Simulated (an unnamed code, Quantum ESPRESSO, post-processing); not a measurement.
# 1T-NbSSe, 1 layer: response to a perpendicular field, part 5 of 6

How does 1T-NbSSe, 1 layer respond to a gate-like field without added charge?

Quantum ESPRESSO 7.5; plane-wave DFT, LDA, GBRV ultrasoft pseudopotentials; geometry and cross-check by the unnamed code with PAW datasets.

So far. Step 12 (Potential by pp.x): The slope in the vacuum is 0.300 eV/Å for an applied 0.30 V/Å, as it should be. Step 13 (Band structure: field 0.3 V/Å): Upper empty bands that drop with the field can be states of the vacuum, held by the sawtooth; they depend on the cell's width.

### 14. Density by pp.x

The density shows how far the electrons spill into the vacuum.

Contents of f0.rho.in:

```
&inputpp
  prefix = 'f0'
  outdir = './out'
  filplot = 'f0.rho.dat'
  plot_num = 0
/
```

Launch:

```
$ OMP_NUM_THREADS=1 mpirun -n 4 pp.x -in f0.rho.in > f0.rho.out
```

Numbers of over 12 decimals in the logs are rounded to 6 here.

Log:

```text
[banner, memory and clock lines left out]
Program POST-PROC v.7.5 starts

          URL

     ./out/f0.save/

     IMPORTANT: XC functional enforced from input :
     Exchange-correlation= PZ
                           (   1   1   0   0   0   0   0)
     Any further DFT definition will be discarded
     Please, verify this is what you really want

     negative rho (up, down):  2.901E-03 0.000E+00

     Adding external electric field

     Computed dipole along edir(3) :
        Dipole               -0.0416 Ry au,         -0.1058 Debye
        Dipole field         -0.0004 Ry au,

        Potential amp.        0.0275 Ry
        Total length         37.1223 bohr

     Calling punch_plot, plot_num =   0
     Writing data to file  f0.rho.dat
     Message from routine chdens:
     namelist plot not found or invalid, exiting
```

Numbers from this step:

| Quantity | Value |
| --- | --- |
| electrons by integration | 25.00 e |

Mean over planes. The valence density, planar mean by z:

| z (Å) | valence density, planar mean (e/Å³) |
| --- | --- |
| 4 | 5.4e-6 |
| 6 | 8.7e-4 |
| 8 | 0.248 |
| 10 | 0.848 |
| 12 | 0.372 |
| 14 | 0.00247 |
| 16 | 6.9e-6 |

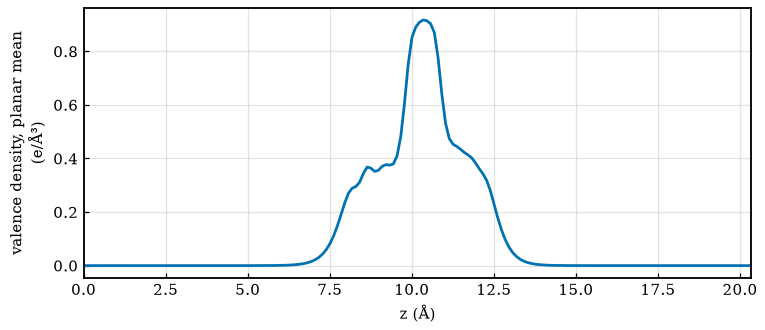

Valence density, planar mean against z.

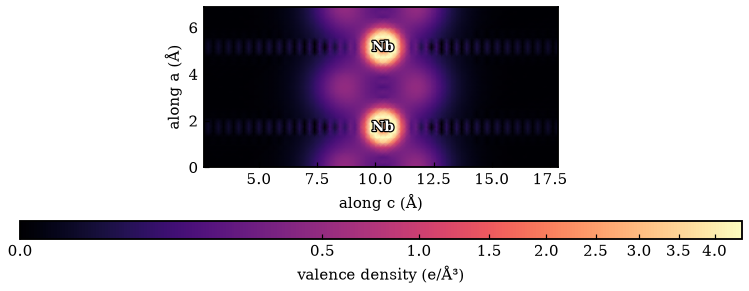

Valence density in the ca plane at fractional y = 0.000, with atoms of Nb within 0.2 Å of it. It is the smooth field of the valence electrons, not physical close to the nuclei. The map starts off the cell's origin, so that atoms lie inside it. The colour scale is stretched toward low values. The far vacuum is left out of the map.

The density integrates to 25.000 electrons, as the 25 of the input ask.

### 15. Density by pp.x

Contents of f2.rho.in:

```
&inputpp
  prefix = 'f2'
  outdir = './out'
  filplot = 'f2.rho.dat'
  plot_num = 0
/
```

Launch:

```
$ OMP_NUM_THREADS=1 mpirun -n 4 pp.x -in f2.rho.in > f2.rho.out
```

### 16. Charge moved by a field of 0.2 V/Å

This step gave:

- largest charge moved across a plane: 0.001121 e/Å²
- dipole step: -1.052 eV

Table of planar mean by z:

| z (Å) | planar mean (e/Å³) |
| --- | --- |
| 2 | 1.3e-8 |
| 4 | 9.4e-7 |
| 6 | 7.5e-5 |
| 8 | 4.8e-4 |
| 10 | -1.3e-4 |
| 12 | -1.9e-4 |
| 14 | -1.3e-4 |
| 16 | -1.1e-6 |
| 18 | -1.0e-8 |

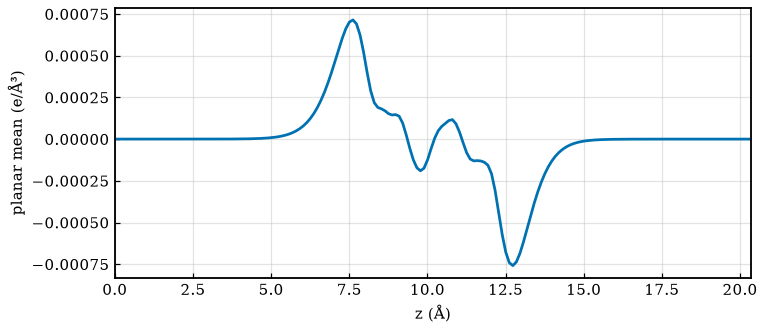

Planar mean, plotted against z.

Table of running integral, electrons below z by z:

| z (Å) | running integral, electrons below z (e/Å²) |
| --- | --- |
| 2 | 6.5e-9 |
| 4 | 4.9e-7 |
| 6 | 3.9e-5 |
| 8 | 8.9e-4 |
| 10 | 0.00103 |
| 12 | 9.7e-4 |
| 14 | 4.8e-5 |
| 16 | 3.8e-7 |
| 18 | 3.0e-9 |

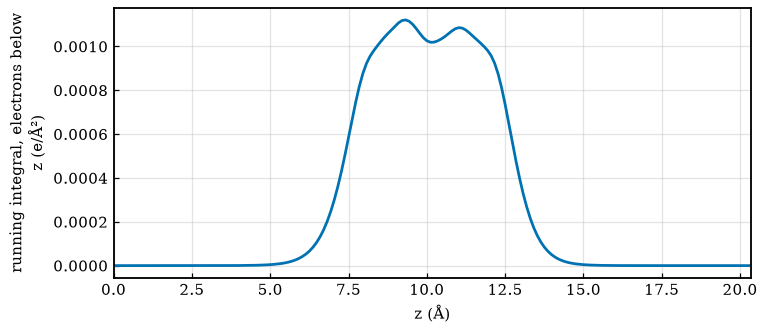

Running integral, electrons below z against z.

### 17. Polarisability from the dipole between 0 and 0.1 V/A

Numbers from this step:

| Item | Value |
| --- | --- |
| change of slope in the vacuum | 0.10000 eV/Å |
| polarisability a cell | 4.284 Å³ |
| sheet polarisability 4πα/A | 5.259 Å |

The change of the potential energy, second field less first by z:

| z (Å) | change of the potential energy, second field less first (eV) |
| --- | --- |
| 0 | -0.371 |
| 2 | -0.552 |
| 4 | -0.352 |
| 6 | -0.153 |
| 8 | -0.0125 |
| 10 | -0.00173 |
| 12 | 0.00975 |
| 14 | 0.125 |
| 16 | 0.323 |
| 18 | 0.523 |
| 20 | 0.442 |

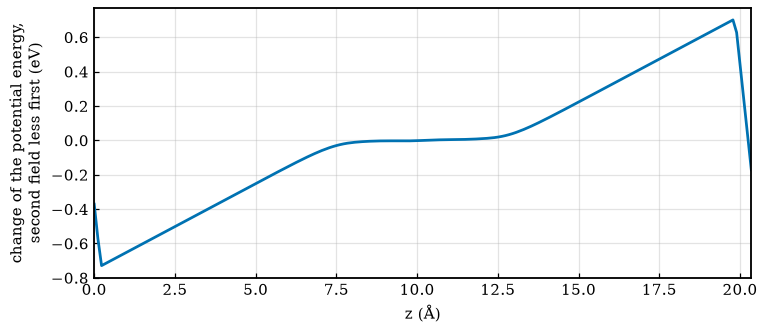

Change of the potential energy, second field less first, plotted against z.

### 18. Dipole against field

Dipole along the normal, dipole moment against applied field:

| applied field (V/Å) | dipole along the normal, dipole moment (e·Å) |
| --- | --- |
| 0.000 | -0.0220 |
| 0.100 | 0.00772 |
| 0.200 | 0.0375 |
| 0.300 | 0.0673 |

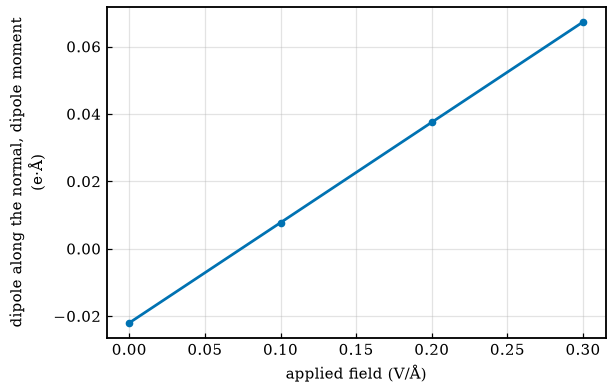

Dipole along the normal, dipole moment against applied field.

### 19. Cross-check with the unnamed code: field 0.1 V/Å

A second code with its own PAW datasets, on the same atoms.

Level of this step: plane-wave DFT, PBE, unnamed-code PAW (unnamed code).

Contents of input.yaml:

```yaml
crystal:
  lattice:
    - [3.438121689, 0.0, 0.0]
    - [-1.7190608445, 2.977500724, 0.0]
    - [0.0, 0.0, 20.4627737684]
  atoms:
    - { symbol: Se, position: [0.6666666667, 0.3333333333, 0.4219522563] }
    - { symbol: Nb, position: [0.0, 0.0, 0.5053260778] }
    - { symbol: S, position: [0.3333333333, 0.6666666667, 0.5782700901] }
kpoints:
  mp_grid: { grid: [12, 12, 1] }
hamiltonian:
  xc: pbe
scf:
  occupations: { method: fermi_dirac, width: 0.054 }
  convergence: { dr2_threshold: 1.0e-09 }
efield:
  axis: 3
  dipole_correction: true
  ramp_position: 0.97
  ramp_width: 0.04
  amplitude: 0.1
output:
  write_potential: true
  write_density: true
  volumetric_format: npy
```

Launch:

```
$ dft run input.yaml --threads 4 --pin off --max-ram 8192MiB --backend cpu --events-out ev --progress --plain --runs-dir out
```

Log:

```text
[...]
Crystal: 3 atoms, lattice volume = 209.478 Å³
Basis set: ecut = 420 eV, 4077 PW (Γ)
Bands: 22, of which v1, the nominal top of the filled ones, is band 18 counted from 1 (17 counted from 0)
Symmetry: 6 space group operations
[...]
k-points: 19 of 144 (time reversal used)
[...]
SCF iter   1: F=—  HF=-10927.842165 eV  |F-HF|=—  |Δ(HF+E_count)|=         —  Δρ=4.18e-2  dr2=6.81e0  ethr=3.10e-3  p=0.031 e·Å  D=2.67e-2 V/Å  ΔV_dip=-0.55 eV  dr2_dipole=4.97e-3  V_vac-E_F(+/−)=5.87/4.55 eV  ⟨swp⟩=9.3  Hψ=2346  notcnv=0
[...]
SCF iter  10: F=-10926.206073 eV  HF=-10926.206073 eV  |F-HF|=9.84e-10  |Δ(HF+E_count)|=   9.68e-9  Δρ=4.63e-7  dr2=2.22e-10  ethr=2.86e-12  p=0.005 e·Å  D=4.51e-3 V/Å  ΔV_dip=-0.09 eV  dr2_dipole=4.64e-15  V_vac-E_F(+/−)=5.92/4.15 eV  ⟨swp⟩=3.1  Hψ=1612  notcnv=0
SCF 1 converged in 10 iterations: F = -10926.206073 eV  dr2 = 2.22e-10
[...]
WARN: The output density's exchange-correlation potential varies sharply where the density is thin. Do not read a vacuum level from v_tot or v_xc, or from such a field of the output density. On a cell that repeats whose density bears no net charge and no dipole along the vacuum's axis use v_es (v_loc + v_h of the components); under efield.dipole_correction with no amplitude use v_es + v_field, which holds any externa [...]
SCF converged after 10 iterations
Free energy (F): -10926.206073 eV
[...]
Internal energy: -10926.187511 eV  (E = F + TS)
E sigma→0 (E₀):  -10926.196792 eV
Entropy (-TS):   -0.018562 eV (-6.187 meV/atom)
Fermi energy:    -0.398024 eV
Dipole field:    D = 0.004505 V/Å  (p = 0.005216 e·Å, saw-weighted, corrected)
Work function:   not extracted (applied field tilts the vacuum); planar V_es + V_field profile in the machine report
[...]
--- Band table (eV; the first three rows and the last of 19) ---
  k-point 0: bands = [... 14 lower, -2.7376, -0.5220, -0.5220, -0.4150, -0.4150, -0.1036, 3.2829, 3.2829]
  k-point 1: bands = [... 14 lower, -2.4690, -1.4375, -1.0881, -0.3058, 0.1571, 0.2671, 2.9013, 3.2317]
  k-point 2: bands = [... 14 lower, -2.7337, -2.1262, -1.5774, -0.4949, 0.6320, 0.6576, 2.4750, 3.1722]
  k-point 18: bands = [... 14 lower, -3.6266, -3.5825, -3.4388, 0.8361, 0.8702, 0.9011, 3.2356, 3.4307]
```

It took 2.2 s on 4 threads; peak memory 0.53 GiB; 7.8 s of CPU time.

This step gave:

- free energy: -10926.2061 eV
- energy at zero smearing: -10926.1968 eV
- smearing term TS: 0.01856 eV
- Fermi energy: -0.3980 eV
- dipole along the normal: 0.005216 e·Å

At 0.1 V/Å the unnamed code's dipole is 0.0052 e Å against 0.0077 from pw.x, under another functional.

### 20. The same in the unnamed code: field -0.1 V/Å

input.yaml is the input of step 19 with these lines changed:

```diff
@@ -21,3 +21,3 @@
   ramp_width: 0.04
-  amplitude: 0.1
+  amplitude: -0.1
 output:
```

Log:

```text
[...]
Crystal: 3 atoms, lattice volume = 209.478 Å³
Basis set: ecut = 420 eV, 4077 PW (Γ)
Bands: 22, of which v1, the nominal top of the filled ones, is band 18 counted from 1 (17 counted from 0)
Symmetry: 6 space group operations
[...]
k-points: 19 of 144 (time reversal used)
[...]
--- Band table (eV; the first three rows and the last of 19) ---
  k-point 0: bands = [... 14 lower, -2.7480, -0.5409, -0.5409, -0.4338, -0.4338, -0.1315, 3.2630, 3.2630]
  k-point 1: bands = [... 14 lower, -2.4811, -1.4550, -1.1063, -0.3288, 0.1380, 0.2435, 2.8844, 3.2117]
  k-point 2: bands = [... 14 lower, -2.7527, -2.1364, -1.5946, -0.5188, 0.6126, 0.6385, 2.4533, 3.1519]
  k-point 18: bands = [... 14 lower, -3.6691, -3.5810, -3.4600, 0.8163, 0.8524, 0.8849, 3.2208, 3.4039]
[key lines of the parts left out:]
SCF converged after 10 iterations
Free energy (F): -10926.210967 eV
Fermi energy:    -0.420079 eV
Dipole field:    D = -0.046773 V/Å  (p = -0.054147 e·Å, saw-weighted, corrected)
```

Wall time 2.1 s (4 threads); peak memory 0.56 GiB.

Numbers from this step:

```
free energy             : -10926.2110 eV
energy at zero smearing : -10926.2018 eV
smearing term TS        : 0.01842 eV
Fermi energy            : -0.4201 eV
dipole along the normal : -0.05415 e·Å
```

### 21. Dipole against field, the unnamed code

Dipole along the normal, dipole moment against applied field:

| applied field (V/Å) | dipole along the normal, dipole moment (e·Å) |
| --- | --- |
| -0.1000 | -0.0541 |
| 0.0000 | -0.0245 |
| 0.1000 | 0.00522 |

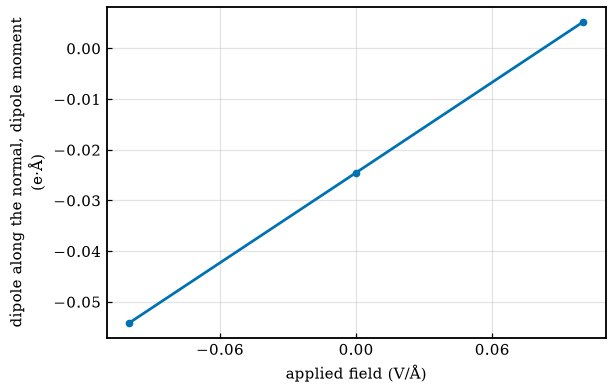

Dipole along the normal, dipole moment against applied field.

(Continued in part 6 of 6.)

[Logs are printed without paths, hosts, clocks, repeated set-up lines and the standing remarks that a program may print on its own settings, such as how far it seeks lower states.]

[Hosts, paths, dates, database ids (printed as entryN), source tags and the programs' standing remarks are cut or masked in the printed files.]

[Maps of the electrostatic potential energy from the unnamed code leave out the sawtooth potential of an applied field or a dipole correction, so their vacuum need not be flat; planar profiles and work functions include it.]
